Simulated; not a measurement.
**Hf (model cell, started as body-centred cubic): phonons and vibrational spectra**

Task: relax Hf (model cell, started as body-centred cubic), then find its harmonic phonons.

Calculated with an electronic-structure code; DFT LDA, scalar-relativistic, plane waves, PAW; PAW set soft_1.

This is not the structure that Hf takes at ambient pressure and room temperature (hexagonal, No. 194); it is a model or a phase of other conditions.

## (1) The structure

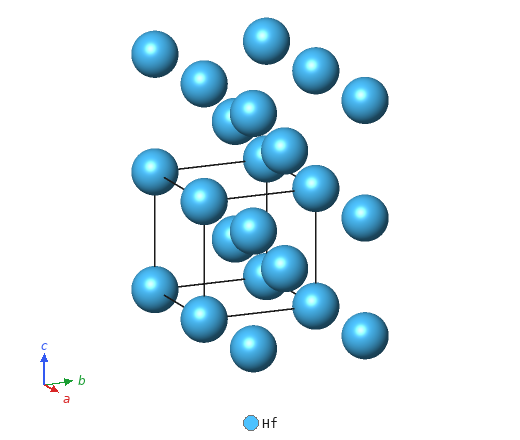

Start, viewed slightly off an axis; hafnium blue. 2×1×2 cells are drawn. This picture shows the conventional cell, with its axes. Some periodic images of atoms are drawn too.

## (2) Bringing the structure to rest

Harmonic phonons are second derivatives at a point where the forces vanish, and they are wanted at zero stress, so atoms and cell are relaxed first.

input.yaml reads:

```yaml
crystal:
  lattice:
    - [-1.765, 1.765, 1.765]
    - [1.765, -1.765, 1.765]
    - [1.765, 1.765, -1.765]
  atoms:
    - { symbol: Hf, position: [0.0, 0.0, 0.0] }
kpoints:
  mp_grid: { grid: [16, 16, 16] }
hamiltonian:
  xc: lda
  pseudopotentials: { kind: paw, paw: { folder: soft_1 }, xc_functional: pbe }
scf:
  occupations: { method: gaussian, width: 0.1 }
output:
  forces: true
  stress: true
  eigenvalues: true
  write_density: true
  write_potential: true
  elf: true
  volumetric_format: npy
relax:
  adjacent_minimum: "off"
  f_tol: 0.005
  max_steps: 80
  cell: { stress_tol: 0.05 }
```

On the command line:

```sh
> dft run input.yaml --threads 4 --pin off --max-ram 16384MiB --backend cpu --events-out ev --progress --plain --runs-dir out
```

Numbers of over 12 decimals in the logs are rounded to 6 here.

The program printed:

```text
Engine: dft, x86_64-unknown-linux-gnu
Pseudopotentials: kind: paw
Pseudopotential: Hf, paw, valence charge 26, recommended cutoff 420 eV (normal), soft_1/Hf.paw
Functional definition: SPW92
  exchange = slater_x
  correlation = pw_c
Crystal: 1 atoms, lattice volume = 21.993 Å³
Basis set: ecut = 420 eV, 429 PW (Γ)
Bands: 17, of which v1, the nominal top of the filled ones, is band 13 counted from 1 (12 counted from 0)
Symmetry: 48 space group operations
Space group: Im-3m (ITA 229), of the structure as read, at distance tolerance 2.8e-5 Å
k-points: 145 of 4096
Non-local potential: Hf, projectors of the file, l = 0: 3, l = 1: 2, l = 2: 2, l = 3: 3
PAW form: soft (Blöchl's): semilocal exchange-correlation on the pseudo side does not see the compensation charge
PAW frozen core: Hf, regenerated for the run's functional, and the local potential with it (the file was generated under x = pbe(κ = 0.804, μ = 0.219515), c = pbe(β = 0.066725))
PAW one-centre angular grid: Hf, 590 points (default); XC on 64 Gauss nodes
Initial density: superposition of atomic densities (chi_scale 0.1, normalization cell)
Initial wavefunctions: pseudopotential atomic-orbital guess
Functional: x = slater, c = lda
SCF iter   1: F=—  HF=-15477.404771 eV  |F-HF|=—  |Δ(HF+E_count)|=         —  Δρ=2.79e-2  dr2=2.27e-1  ethr=3.10e-3  ⟨swp⟩=5.2  Hψ=11127  notcnv=0
preconditioner: auto → Kerker (q_TF=auto, 2.805 Å⁻¹)  [metal: Δε(μ)=0.014 eV  Ē_g=17.895 eV  σ=0.100 eV  W_gap=0.08  n_scr=12 (ndim 8)  ℏωp=38.8 eV  f_vac=0.000  D(μ)=1.43/eV (n_scr^D=12)]
SCF iter   2: F=—  HF=-15477.350249 eV  |F-HF|=—  |Δ(HF+E_count)|=   5.45e-2  Δρ=1.68e-2  dr2=8.43e-2  ethr=8.73e-4  ⟨swp⟩=2.1  Hψ=4201  notcnv=0  defer=21
SCF iter   3: F=—  HF=-15477.330358 eV  |F-HF|=—  |Δ(HF+E_count)|=   1.99e-2  Δρ=7.58e-3  dr2=1.54e-2  ethr=3.24e-4  ⟨swp⟩=2.0  Hψ=4312  notcnv=0  defer=21
SCF iter   4: F=—  HF=-15477.312688 eV  |F-HF|=—  |Δ(HF+E_count)|=   1.77e-2  Δρ=2.55e-3  dr2=7.21e-4  ethr=5.93e-5  ⟨swp⟩=2.0  Hψ=4897  notcnv=0  defer=21
SCF iter   5: F=—  HF=-15477.313405 eV  |F-HF|=—  |Δ(HF+E_count)|=   7.18e-4  Δρ=5.06e-4  dr2=5.56e-5  ethr=2.77e-6  ⟨swp⟩=2.2  Hψ=4502  notcnv=0  defer=19
SCF iter   6: F=—  HF=-15477.313407 eV  |F-HF|=—  |Δ(HF+E_count)|=   1.55e-6  Δρ=1.26e-4  dr2=2.44e-6  ethr=2.14e-7  ⟨swp⟩=2.1  Hψ=4329  notcnv=0  defer=19
SCF iter   7: F=-15477.313409 eV  HF=-15477.313409 eV  |F-HF|=1.66e-9  |Δ(HF+E_count)|=   2.21e-6  Δρ=2.49e-5  dr2=8.66e-8  ethr=3.85e-10  ⟨swp⟩=10.4  Hψ=22838  notcnv=0
SCF 1 converged in 7 iterations: F = -15477.313409 eV  dr2 = 8.66e-8
  greatest PAW one-centre occupation: 0.998 electrons in one spin orbital (limit 2), on the Hf atom at site 0 (counted from 0), in its partial waves of l = 3
relax step   1: F+E_penalty+E_count = -15477.31340912 eV  Δ(F+E_penalty+E_count) = +0.000e0 eV  max|allowed force component| = 0.000e0 eV/Å  Δτ_max = 0.0000 Å  P = -7.513 GPa  Ω = 21.993 Å³  (7 SCF iters, dr2 threshold 1.00e-7 eV, accepted)
Crystal: 1 atoms, lattice volume = 18.931 Å³
Basis set: ecut = 420 eV, 369 PW (Γ)
Initial density: handed on by an earlier stage of this run
Initial wavefunctions: those handed on with the density
iter 1 solved again at ethr=1.17e-5 eV; its pass at ethr=3.10e-3 eV (dr2=3.04e-3 eV) is discarded
SCF iter   1: F=—  HF=-15477.313297 eV  |F-HF|=—  |Δ(HF+E_count)|=         —  Δρ=6.28e-3  dr2=3.23e-3  ethr=1.17e-5  ⟨swp⟩=2.1  Hψ=16448  notcnv=0
preconditioner: auto → Kerker (q_TF=auto, 2.876 Å⁻¹)  [metal: Δε(μ)=0.016 eV  Ē_g=18.745 eV  σ=0.100 eV  W_gap=0.09  n_scr=12 (ndim 8)  ℏωp=41.8 eV  f_vac=0.000  D(μ)=1.58/eV (n_scr^D=18)]
SCF iter   2: F=—  HF=-15477.311249 eV  |F-HF|=—  |Δ(HF+E_count)|=   2.05e-3  Δρ=2.48e-3  dr2=5.16e-4  ethr=1.17e-5  ⟨swp⟩=2.0  Hψ=4073  notcnv=0
SCF iter   3: F=—  HF=-15477.310809 eV  |F-HF|=—  |Δ(HF+E_count)|=   4.40e-4  Δρ=1.33e-3  dr2=1.57e-4  ethr=1.99e-6  ⟨swp⟩=2.1  Hψ=3850  notcnv=0
SCF iter   4: F=—  HF=-15477.310755 eV  |F-HF|=—  |Δ(HF+E_count)|=   5.42e-5  Δρ=4.02e-4  dr2=2.46e-5  ethr=6.04e-7  ⟨swp⟩=2.3  Hψ=4279  notcnv=0  defer=2
SCF iter   5: F=—  HF=-15477.310743 eV  |F-HF|=—  |Δ(HF+E_count)|=   1.12e-5  Δρ=8.03e-5  dr2=8.28e-7  ethr=9.44e-8  ⟨swp⟩=2.0  Hψ=4033  notcnv=0  defer=2
SCF iter   6: F=—  HF=-15477.310745 eV  |F-HF|=—  |Δ(HF+E_count)|=   1.65e-6  Δρ=2.65e-5  dr2=1.54e-7  ethr=3.18e-9  ⟨swp⟩=2.1  Hψ=4352  notcnv=0  defer=2
SCF iter   7: F=-15477.310745 eV  HF=-15477.310745 eV  |F-HF|=8.77e-10  |Δ(HF+E_count)|=   8.03e-8  Δρ=2.43e-6  dr2=7.89e-10  ethr=3.85e-10  ⟨swp⟩=10.0  Hψ=18844  notcnv=0
SCF 2 converged in 7 iterations: F = -15477.310745 eV  dr2 = 7.89e-10
relax step   2: F+E_penalty+E_count = -15477.31074489 eV  Δ(F+E_penalty+E_count) = +2.664e-3 eV  max|allowed force component| = 0.000e0 eV/Å  Δτ_max = 0.0000 Å  P = +9.625 GPa  Ω = 18.931 Å³  energy of the carried Pulay correction = +5.657e-4 eV  (7 SCF iters, dr2 threshold 1.00e-7 eV, rejected (line search))
Crystal: 1 atoms, lattice volume = 20.537 Å³
Basis set: ecut = 420 eV, 381 PW (Γ)
iter 1 solved again at ethr=5.06e-6 eV; its pass at ethr=3.10e-3 eV (dr2=1.32e-3 eV) is discarded
SCF iter   1: F=—  HF=-15477.353376 eV  |F-HF|=—  |Δ(HF+E_count)|=         —  Δρ=3.81e-3  dr2=1.42e-3  ethr=5.06e-6  ⟨swp⟩=2.3  Hψ=15777  notcnv=0
preconditioner: auto → Kerker (q_TF=auto, 2.838 Å⁻¹)  [metal: Δε(μ)=0.005 eV  Ē_g=18.714 eV  σ=0.100 eV  W_gap=0.03  n_scr=12 (ndim 8)  ℏωp=40.1 eV  f_vac=0.000  D(μ)=1.64/eV (n_scr^D=18)]
SCF iter   2: F=—  HF=-15477.352599 eV  |F-HF|=—  |Δ(HF+E_count)|=   7.77e-4  Δρ=1.57e-3  dr2=2.47e-4  ethr=5.06e-6  ⟨swp⟩=2.0  Hψ=4086  notcnv=0
SCF iter   3: F=—  HF=-15477.352418 eV  |F-HF|=—  |Δ(HF+E_count)|=   1.81e-4  Δρ=8.15e-4  dr2=7.09e-5  ethr=9.48e-7  ⟨swp⟩=2.1  Hψ=3551  notcnv=0
SCF iter   4: F=—  HF=-15477.352399 eV  |F-HF|=—  |Δ(HF+E_count)|=   1.96e-5  Δρ=2.64e-4  dr2=1.06e-5  ethr=2.73e-7  ⟨swp⟩=2.0  Hψ=4320  notcnv=0
SCF iter   5: F=—  HF=-15477.352396 eV  |F-HF|=—  |Δ(HF+E_count)|=   2.74e-6  Δρ=4.94e-5  dr2=3.71e-7  ethr=4.08e-8  ⟨swp⟩=2.0  Hψ=3818  notcnv=0
SCF iter   6: F=—  HF=-15477.352400 eV  |F-HF|=—  |Δ(HF+E_count)|=   3.55e-6  Δρ=1.76e-5  dr2=7.35e-8  ethr=1.43e-9  ⟨swp⟩=2.1  Hψ=4366  notcnv=0
SCF iter   7: F=—  HF=-15477.352400 eV  |F-HF|=—  |Δ(HF+E_count)|=   3.27e-8  Δρ=1.80e-6  dr2=5.60e-10  ethr=2.83e-10  ⟨swp⟩=2.0  Hψ=4358  notcnv=0
SCF iter   8: F=—  HF=-15477.352400 eV  |F-HF|=—  |Δ(HF+E_count)|=  5.46e-11  Δρ=1.99e-7  dr2=2.96e-12  ethr=1.00e-12  ⟨swp⟩=5.9  Hψ=15911  notcnv=0
SCF iter   9: F=-15477.352400 eV  HF=-15477.352400 eV  |F-HF|=0.00e0  |Δ(HF+E_count)|=  3.64e-12  Δρ=1.72e-8  dr2=1.42e-14  ethr=1.00e-12  ⟨swp⟩=5.8  Hψ=11022  notcnv=0
SCF 3 converged in 9 iterations: F = -15477.352400 eV  dr2 = 1.42e-14
relax step   3: F+E_penalty+E_count = -15477.35239967 eV  Δ(F+E_penalty+E_count) = -3.899e-2 eV  max|allowed force component| = 0.000e0 eV/Å  Δτ_max = 0.0000 Å  P = -0.677 GPa  Ω = 20.537 Å³  energy of the carried Pulay correction = +2.588e-4 eV  (9 SCF iters, accepted)
[...]
relax step   4: F+E_penalty+E_count = -15477.35268417 eV  Δ(F+E_penalty+E_count) = -2.845e-4 eV  max|allowed force component| = 0.000e0 eV/Å  Δτ_max = 0.0000 Å  P = +0.057 GPa  Ω = 20.403 Å³  energy of the carried Pulay correction = +2.835e-4 eV  (4 SCF iters, dr2 threshold 1.00e-7 eV, accepted)
[...]
relax step   5: F+E_penalty+E_count = -15477.35268416 eV  Δ(F+E_penalty+E_count) = +1.061e-8 eV  max|allowed force component| = 0.000e0 eV/Å  Δτ_max = 0.0000 Å  P = +0.001 GPa  Ω = 20.414 Å³  energy of the carried Pulay correction = +2.816e-4 eV  (4 SCF iters, dr2 threshold 8.22e-9 eV, accepted)
Initial wavefunctions: pseudopotential atomic-orbital guess (no wavefunctions were taken with the density)
iter 1 solved again at ethr=1.45e-9 eV; its pass at ethr=3.10e-3 eV (dr2=3.78e-7 eV) is discarded
SCF iter   1: F=—  HF=-15477.352428 eV  |F-HF|=—  |Δ(HF+E_count)|=         —  Δρ=4.76e-5  dr2=5.38e-8  ethr=1.45e-9  ⟨swp⟩=5.7  Hψ=23027  notcnv=0
SCF iter   2: F=—  HF=-15477.352427 eV  |F-HF|=—  |Δ(HF+E_count)|=   6.98e-7  Δρ=5.36e-5  dr2=3.21e-7  ethr=2.07e-10  ⟨swp⟩=4.0  Hψ=6213  notcnv=0
SCF iter   3: F=—  HF=-15477.352427 eV  |F-HF|=—  |Δ(HF+E_count)|=   1.00e-7  Δρ=2.59e-5  dr2=6.84e-8  ethr=2.07e-10  ⟨swp⟩=3.1  Hψ=4984  notcnv=0
SCF iter   4: F=—  HF=-15477.352427 eV  |F-HF|=—  |Δ(HF+E_count)|=   2.54e-8  Δρ=5.50e-6  dr2=3.82e-9  ethr=2.07e-10  ⟨swp⟩=2.5  Hψ=4154  notcnv=0
SCF iter   5: F=—  HF=-15477.352427 eV  |F-HF|=—  |Δ(HF+E_count)|=  8.99e-10  Δρ=9.30e-7  dr2=1.02e-10  ethr=1.47e-11  ⟨swp⟩=2.1  Hψ=4375  notcnv=0
SCF iter   6: F=-15477.352427 eV  HF=-15477.352427 eV  |F-HF|=7.28e-12  |Δ(HF+E_count)|=  7.28e-12  Δρ=1.45e-7  dr2=2.73e-12  ethr=1.00e-12  ⟨swp⟩=6.8  Hψ=16655  notcnv=0
SCF 6 converged in 6 iterations: F = -15477.352427 eV  dr2 = 2.73e-12
relax step   6: F+E_penalty+E_count = -15477.35242685 eV  Δ(F+E_penalty+E_count) = +2.573e-4 eV  max|allowed force component| = 0.000e0 eV/Å  Δτ_max = 0.0000 Å  P = -0.004 GPa  Ω = 20.414 Å³  stress off target by 3.82e-3 GPa  SCF on the basis re-selected at this cell (its energy is not comparable with the rows above)  (6 SCF iters)
basis re-selected at this cell: Δ(F+E_penalty+E_count) = +2.573e-4 eV, ΔP = -0.005 GPa vs the last step (what re-selecting the basis moved, of the pressure what is left beyond the Pulay correction that the steps carried, after the strain that the cell walked since its last selection, with what the two solves' SCF thresholds leave and, on support functions, any second-order correction that the steps lacked; it is no measure of the basis error at this ecutwfc). The dense FFT grid was sized anew with the basis: this SCF ran on 20×20×20 points, the steps before it on 24×24×24, so part of this shift can come from that change (see relax.cell in the input reference). [rest of the remark cut]
SCF converged after 6 iterations
Free energy (F): -15477.352427 eV
Harris-Foulkes:  -15477.352427 eV  (|F-HF|=7.28e-12)
Internal energy: -15477.344128 eV  (E = F + TS)
E sigma→0 (E₀):  -15477.348277 eV
Entropy (-TS):   -0.008299 eV (-8.299 meV/atom)
Fermi energy:    19.369509 eV
--- Per-component energies (eV) ---
  E_band       = 36.212040
  E_kinetic    = 413.823393
  E_local      = -6076.573072  (includes V_loc(G=0)·N_el)
  E_nonlocal   = 70.919495
  E_hartree    = 2975.153499
  E_xc         = -265.768133
  E_vxc        = -256.732009  (∫ρ·V_xc dr)
  E_paw        = -7453.426875  (= ΣΔE_a)
  E_vpaw       = -65.533044  (= ΣTr[D̂ρ^β])
  E_aug_tail   = 0.000117  (compensation charges beyond the density's cutoff)
  E_ewald      = -5143.929640
  E_core_change = 2.457088  (= ΣΔE_core)
  E_smearing   = -0.008299  (= −TS)
  E_closure    = -0.000000  (closes the sum)
  Σ components = -15477.352427   (vs F -15477.352427, Δ=0.00e0)
--- Forces (eV/Å), atoms counted from 1 ---
  atom   1  Hf     0.00000000     0.00000000     0.00000000
  max |Σ_I F_I| component: 3.02e-30 eV/Å
--- Stress (GPa, compression-positive) ---
       -0.003821       0.000000       0.000000
       -0.000000      -0.003821      -0.000000
        0.000000       0.000000      -0.003821
  P = ⅓ Tr σ = -0.0038 GPa (-0.038 kbar)
--- Band table (eV; the first three rows and the last of 145) ---
  k-point 0: bands = [... 9 lower, 8.1570, 8.1983, 12.0803, 20.8664, 20.8664, 20.8664, 23.9324, 23.9324]
  k-point 1: bands = [... 9 lower, 8.1561, 8.1947, 12.2427, 20.7535, 20.8279, 21.0286, 23.7433, 23.9310]
  k-point 2: bands = [... 9 lower, 8.1536, 8.1861, 12.7097, 20.4504, 20.6591, 21.5087, 23.4002, 23.9399]
  k-point 144: bands = [... 9 lower, 8.1694, 8.1694, 16.3814, 16.3814, 26.7674, 26.7674, 26.7674, 27.4258]
--- Relaxed structure (5 steps of the walk, 4 accepted, 1 SCFs on fresh bases) ---
  F+E_penalty+E_count = -15477.35242685 eV   max|allowed force component| = 0.000e0 eV/Å   (the final SCF, on the basis selected at the relaxed cell)
  cell:  # Å, volume = 20.4136 Å³
    - [-1.721684, 1.721684, 1.721684]
    - [1.721684, -1.721684, 1.721684]
    - [1.721684, 1.721684, -1.721684]
  atoms:
    - { symbol: Hf, position: [0.0, 0.0, 0.0] }
```

Elapsed: 6.4 s, on 4 threads of Intel Xeon Platinum 8259CL at 2.50GHz (Skylake/Cascade Lake), shared host; peak memory 0.43 GiB.

Relaxation path:

| step | energy less that of the first step (eV) | largest force component (eV/Å) | pressure (GPa) | volume (Å³) |
| --- | --- | --- | --- | --- |
| 1 | 0.0000 | 0.0000 | -7.51 | 21.99 |
| 2 | 0.0027 | 0.0000 | 9.63 | 18.93 |
| 3 | -0.0390 | 0.0000 | -0.68 | 20.54 |
| 4 | -0.0393 | 0.0000 | 0.06 | 20.40 |
| 5 | -0.0393 | 0.0000 | 0.00 | 20.41 |
| 6* | -0.0390 | 0.0000 | 0.00 | 20.41 |

Relaxation steps marked * repeat the geometry before them on a plane-wave basis chosen anew for their cell, so energy and pressure can jump there. Relaxation step 2 was tried and not accepted.

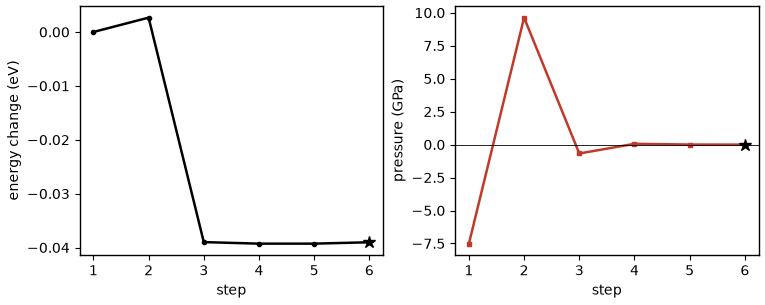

Energy and pressure along the relaxation. Stars mark steps on a basis chosen anew.

| conventional cell, symmetrised | before | after | change |
| --- | --- | --- | --- |
| a (Å) | 3.530 | 3.443 | -2.5 % |
| b (Å) | 3.530 | 3.443 | -2.5 % |
| c (Å) | 3.530 | 3.443 | -2.5 % |
| volume (Å³/atom) | 21.99 | 20.41 | -7.2 % |

The relaxed structure:

```
Hf
1.0
    -1.72168    1.72168    1.72168
     1.72168   -1.72168    1.72168
     1.72168    1.72168   -1.72168
Hf
1
Direct
  0.00000 0.00000 0.00000
```

Numbers from this step:

```
pressure          : -0.003821 GPa
volume per atom   : 20.41 Å³
gap on the k-mesh : 0 eV
```

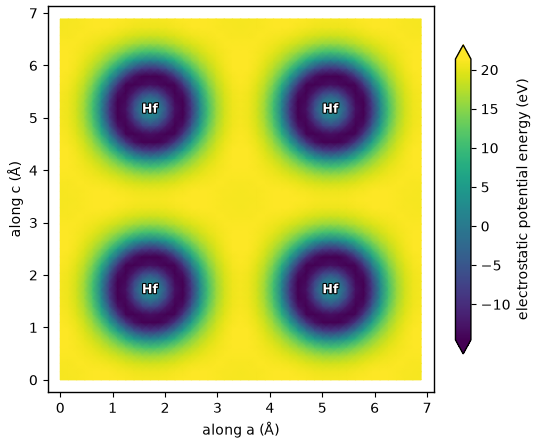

Electrostatic potential energy in the ac plane of the conventional cell at fractional y = 0.000, with atoms of Hf within 0.2 Å of it. With pseudopotentials it is smooth inside the atoms' cores, unlike the true potential. The map starts off the cell's origin, so that atoms lie inside it.

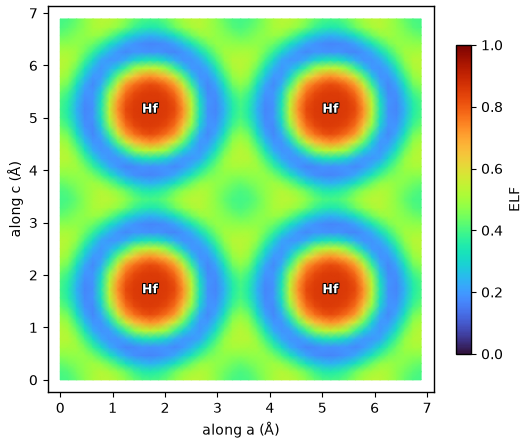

ELF in the ac plane of the conventional cell at fractional y = 0.000, with atoms of Hf within 0.2 Å of it. It is the smooth field of the valence electrons, not physical close to the nuclei. The map starts off the cell's origin, so that atoms lie inside it.

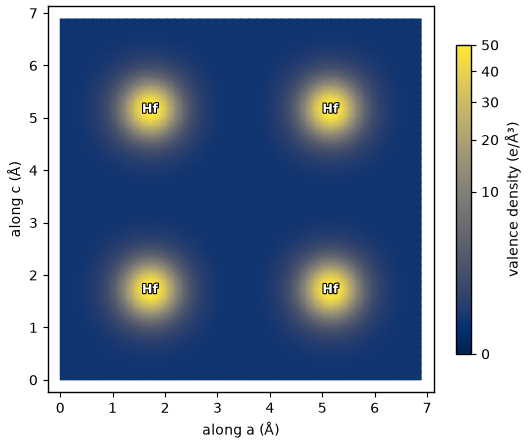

Valence density in the ac plane of the conventional cell at fractional y = 0.000, with atoms of Hf within 0.2 Å of it. It is the smooth field of the valence electrons, not physical close to the nuclei. The map starts off the cell's origin, so that atoms lie inside it. The colour scale is stretched toward low values.

In this step the volume went from 21.99 to 20.41 Å³/atom.

## (3) Tight relaxation

Phonons need a cell at rest on their own settings, so the relaxation is repeated with tight tolerances on forces and stress, using the mesh and the filling of the phonon run that follows.

input.yaml, the sections that differ from step 2:

```yaml
crystal:
  lattice:
    - [-1.7216838294, 1.7216838294, 1.7216838294]
    - [1.7216838294, -1.7216838294, 1.7216838294]
    - [1.7216838294, 1.7216838294, -1.7216838294]
  atoms:
    - { symbol: Hf, position: [0.0, 0.0, 0.0] }
scf:
  occupations: { method: methfessel_paxton, width: 0.2 }
output:
  forces: true
  stress: true
  eigenvalues: true
relax:
  adjacent_minimum: "off"
  f_tol: 0.001
  max_steps: 60
  cell: { stress_tol: 0.01 }
# kpoints, hamiltonian: as in step 2
```

The program printed:

```text
[...]
Crystal: 1 atoms, lattice volume = 20.414 Å³
Basis set: ecut = 420 eV, 381 PW (Γ)
Bands: 17, of which v1, the nominal top of the filled ones, is band 13 counted from 1 (12 counted from 0)
Symmetry: 48 space group operations
[...]
k-points: 145 of 4096
[...]
k-point 144: bands = [... 9 lower, 8.2015, 8.2015, 16.4027, 16.4027, 26.8061, 26.8061, 26.8061, 27.4646]
--- Relaxed structure (3 steps of the walk, 2 accepted, 1 SCFs on fresh bases) ---
[...]
cell:  # Å, volume = 20.3879 Å³
    - [-1.720959, 1.720959, 1.720959]
    - [1.720959, -1.720959, 1.720959]
    - [1.720959, 1.720959, -1.720959]
  atoms:
    - { symbol: Hf, position: [0.0, 0.0, 0.0] }
[key lines of the parts left out:]
SCF converged after 5 iterations
Free energy (F): -15477.348327 eV
Fermi energy:    19.397408 eV
P = ⅓ Tr σ = -0.0001 GPa (-0.001 kbar)
```

It took 4 s on 4 threads; peak memory 0.41 GiB.

Little changed from the start: no atom moved by 0.005 Å and no cell edge by 0.1 %.

This step gave:

```yaml
pressure: -8.47e-5 GPa
volume_per_atom: 20.39 Å³
```

The forces vanish by symmetry and the pressure is 0.000 GPa, within the tolerances set. The cell now holds 20.39 Å³/atom.

(Continued in part 2 of 2.)

[Logs are printed without paths, hosts, clocks, repeated set-up lines and the standing remarks that a program may print on its own settings, such as how far it seeks lower states.]

[Hosts, paths, dates, database ids (printed as entryN), source tags and the programs' standing remarks are cut or masked in the printed files.]
